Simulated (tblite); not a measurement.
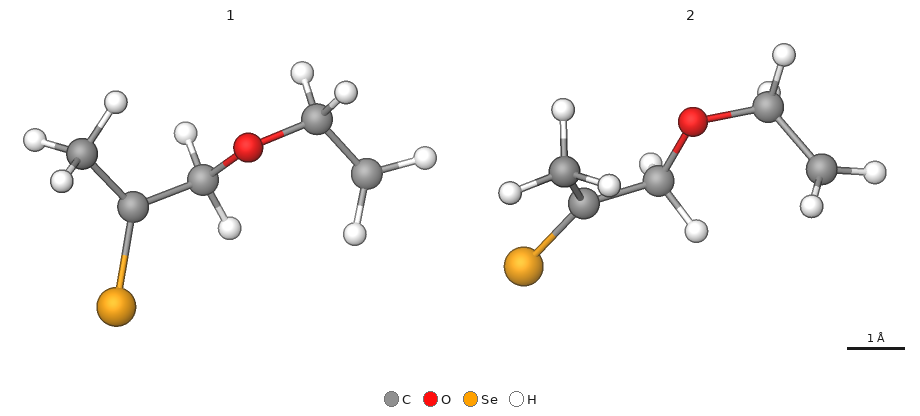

Two geometries of C5H9OSe (multiplicity 2), drawn at one scale. One is the start of a relaxation, the other its converged end. A ball-and-stick model, seen at a tilt.

Theory: tblite 0.8.0, GFN2-xTB geometry optimisation, gas phase. 

Q: Which one is relaxed?

A: Structure 2 is the relaxed one. The energy falls by 0.380 eV in 172 geometry steps. The largest move after the best rigid fit is that of an H atom, 1.75 Å. Largest moves by element: H 1.75 Å, Se 1.54 Å, O 0.67 Å, C 0.59 Å. Some distances before and after: C–H 1.115 → 1.091 Å, C–C 1.449 → 1.472 Å, C–H 1.125 → 1.104 Å, C–Se 1.789 → 1.769 Å. Bond angles that change, for instance: H–C–H 114.0° → 106.0°, O–C–C 105.3° → 111.9°, C–C–Se 113.8° → 119.9°. Among other motions, groups turn about C–C by about 75°, C–C by about 35°, C–C by about 25°. The run took 0.87 s on 1 thread of Arm Neoverse V2, on a shared host.
